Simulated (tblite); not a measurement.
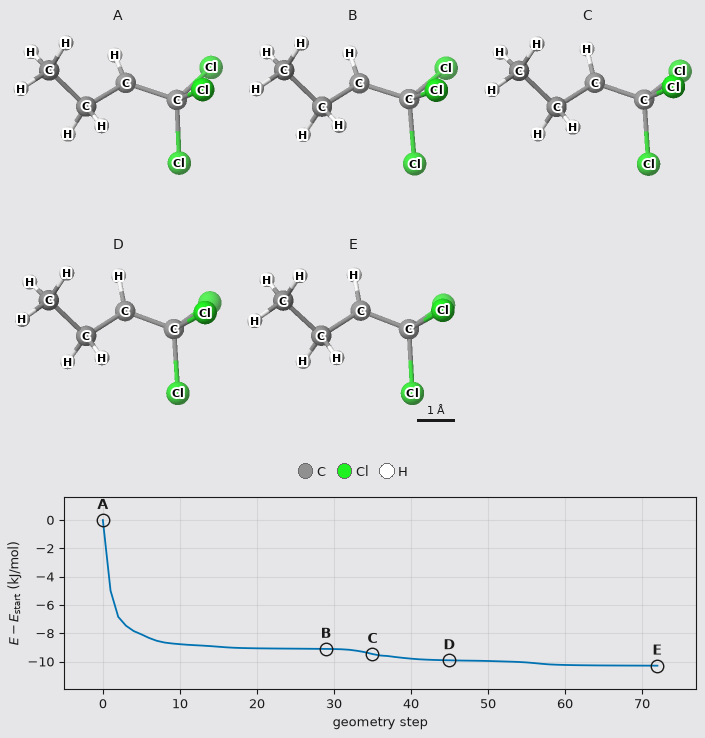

Frames of a relaxation of C4H6Cl3 (multiplicity 2), marked on the history of the run. A ball-and-stick model, seen at a tilt.

Method: tblite 0.8.0, GFN2-xTB geometry optimisation, gas phase. 

Describe the path.

Answer. After 72 geometry steps the energy has fallen by 10.3 kJ/mol. The largest move after the best rigid fit is that of an H atom, 0.43 Å. By element the largest moves are H 0.43 Å, Cl 0.33 Å, C 0.10 Å. Near-neighbour distances that change, for instance: C–Cl 1.784 → 1.918 Å, C–C 1.481 → 1.428 Å, C–C 1.496 → 1.476 Å, C–C 1.506 → 1.525 Å. Among the angles between lasting bonds that change: Cl–C–Cl 109.8° → 104.4°, C–C–Cl 110.1° → 113.8°, Cl–C–Cl 108.7° → 105.1°. Among other motions, groups turn about C–C by about 25°. Cost: 0.45 s on 1 thread of Arm Neoverse V2 (shared host). From step 0 to 29: a C atom moves most (0.08 Å), energy −9.10 kJ/mol. From step 29 to 35: an H atom moves most (0.18 Å), energy −0.36 kJ/mol. From step 35 to 45: an H atom moves most (0.12 Å), energy −0.44 kJ/mol. From step 45 to 72: an H atom moves most (0.13 Å), energy −0.38 kJ/mol.

| step | E − E(0), kJ/mol |
| --- | --- |
| 0 | 0.00 |
| 1 | -4.99 |
| 2 | -6.84 |
| 3 | -7.46 |
| 4 | -7.84 |
| 5 | -8.07 |
| 6 | -8.33 |
| 7 | -8.53 |
| 8 | -8.65 |
| 9 | -8.72 |
| 10 | -8.77 |
| 13 | -8.87 |
| 17 | -9.02 |
| 20 | -9.06 |
| 23 | -9.07 |
| 26 | -9.09 |
| 30 | -9.11 |
| 33 | -9.23 |
| 36 | -9.56 |
| 39 | -9.73 |
| 43 | -9.88 |
| 46 | -9.92 |
| 49 | -9.94 |
| 52 | -9.99 |
| 56 | -10.10 |
| 59 | -10.22 |
| 62 | -10.25 |
| 65 | -10.27 |
| 69 | -10.28 |
| 72 | -10.28 |
